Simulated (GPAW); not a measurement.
# Deformation density of HfO₂

HfO₂, cubic, space group Fm3̄m (No. 225); a = 5.097 Å. Plotted is the density by PBE in GPAW (a 550 eV cutoff and 6 × 6 × 6 k-points) minus the superposed densities of free spherical atoms, in a plane that holds the shortest Hf–O distance. The cell and the atoms were relaxed with PBE first. Green marks more electrons than in the free atoms, pink fewer; grey discs hide the 0.65 Å about each nucleus in or near the plane.

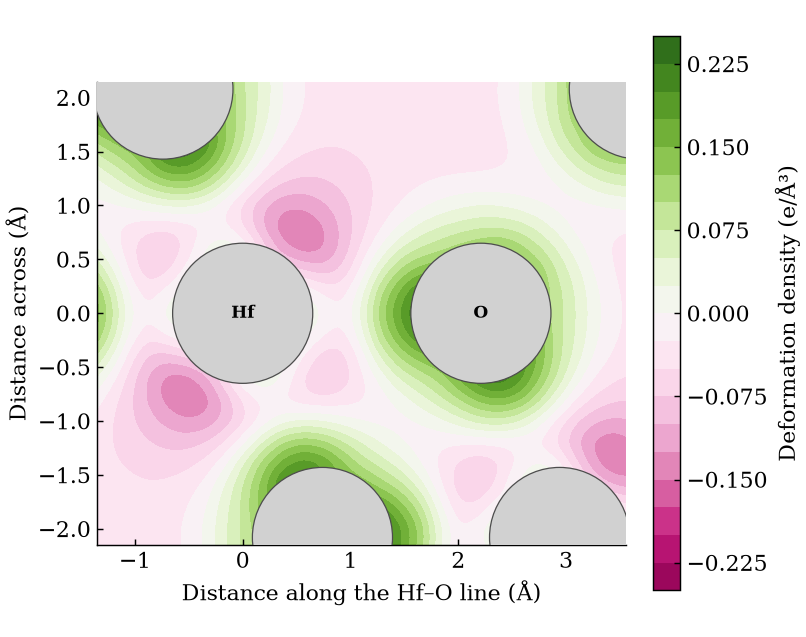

Hf and O are 2.21 Å apart. Halfway between them the deformation density is 0.028 e/Å³. In this plane O sits in a shell of extra electrons and Hf in one of missing electrons. Counted over the region closer to an atom than to any other, the charges are O −0.30 e and Hf +0.60 e (positive where electrons were lost). Charges counted in this way are much smaller than oxidation numbers. Pure HfO₂ takes this form only at high temperature.

Values given without a source come from calculations.

Cost of the run (GPAW, SCF and density, PBE, HfO2, 3 atoms, k-mesh 6×6×6, cutoff 550 eV): 9.4 s of wall time on 4 MPI ranks of Arm Neoverse N1, shared host.
